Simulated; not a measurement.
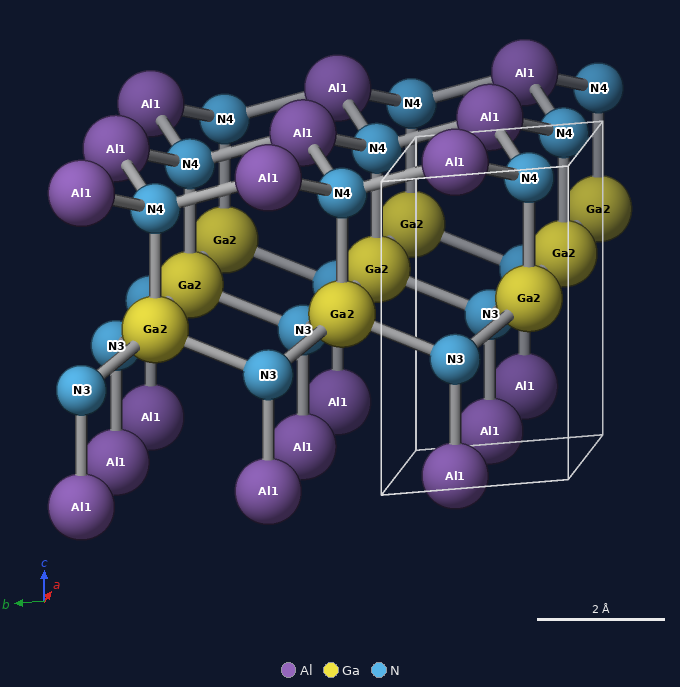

The structure as given in the input (ball-and-stick view of the cell of the calculation, repeated 3 × 3 × 1, seen at an oblique angle; atoms are numbered from 1 in the order of the input). Near neighbours in the crystal (not all of them lie inside the picture): Al has 4 N at 1.89 to 1.90 Å; Ga has 4 N at 1.93 to 1.96 Å; N has 1 Al at 1.89 Å and 3 Ga at 1.93 Å; N has 3 Al at 1.90 Å and 1 Ga at 1.96 Å.

Wannier-function calculation, with input and output: AlGaN2

- system: AlGaN2 (P3m1, 4 atoms in the cell)
- method: DFT, PBE, plane waves, PAW

The structure was built on a prototype by a generator; it need not be a known phase. The geometry comes from this level: r2SCAN.

The input:
```yaml
crystal:
  lattice:
    - [3.1434252264, 0.0, 0.0]
    - [-1.5717126132, 2.722286101, 0.0]
    - [0.0, 0.0, 5.0929780183]
  atoms:
    - { symbol: Al, position: [0.3333333333, 0.6666666667, -0.0027286698] }
    - { symbol: Ga, position: [0.6666666667, 0.3333333333, 0.4992736221] }
    - { symbol: "N", position: [0.3333333333, 0.6666666667, 0.3690348426] }
    - { symbol: "N", position: [0.6666666667, 0.3333333333, 0.8844202052] }
kpoints:
  mp_grid: { grid: [9, 9, 4] }
  band_path:
    path:
      - [[0.0, 0.0, 0.0], [0.5, -5.88338987263e-18, -3.407549765832e-18], [0.3333333333333, 0.3333333333333, -2.271699843888e-18], [0.0, 0.0, 0.0], [-2.741451179969e-36, 1.370725589985e-36, 0.5], [0.5, -5.558965728169e-18, 0.5], [0.3333333333333, 0.3333333333333, 0.5], [-2.741451179969e-36, 1.370725589985e-36, 0.5]]
      - [[0.5, -5.558965728169e-18, 0.5], [0.5, -5.88338987263e-18, -3.407549765832e-18]]
      - [[0.3333333333333, 0.3333333333333, 0.5], [0.3333333333333, 0.3333333333333, -2.271699843888e-18]]
    npoints: 10
hamiltonian:
  xc: pbe
scf:
  occupations: { method: fixed }
  n_extra_bands: 6
output:
  forces: false
  stress: false
  eigenvalues: true
  wannier:
    kmesh: [6, 6, 4]
    projections: [{ species: Si, l: p }]
    minimise: true
    write_hr: true
    conv_tol: 1.0e-08
    max_iter: 1000
```

Run as:
```bash
dft run input.yaml --threads 4 --pin off --max-ram 3686MiB --backend cpu --events-out ev --progress --plain --runs-dir out
```

Log:
```
Error: inconsistent input (output.wannier.projections[].species, crystal.atoms): output.wannier: Si is not a species of this cell
```

What the run reported:

| quantity | value |
| --- | --- |
| outcome | refused by the program |
| space group (tolerance 0.01 Å) | P3m1 (156) |
| hardware | 4 threads of Arm Neoverse V1, 24 GiB of memory available, shared host |

Some settings of this run were drawn to be unusual or wrong. The program refused the input: “inconsistent input (output.wannier.projections[].species, crystal.atoms): output.wannier: Si is not a species of this cell”

Time and hardware: the run behind this (4 atoms in its input) lasted 0.05 s of wall time on 4 threads of Arm Neoverse V1. The machine was shared, and the program was a development build.
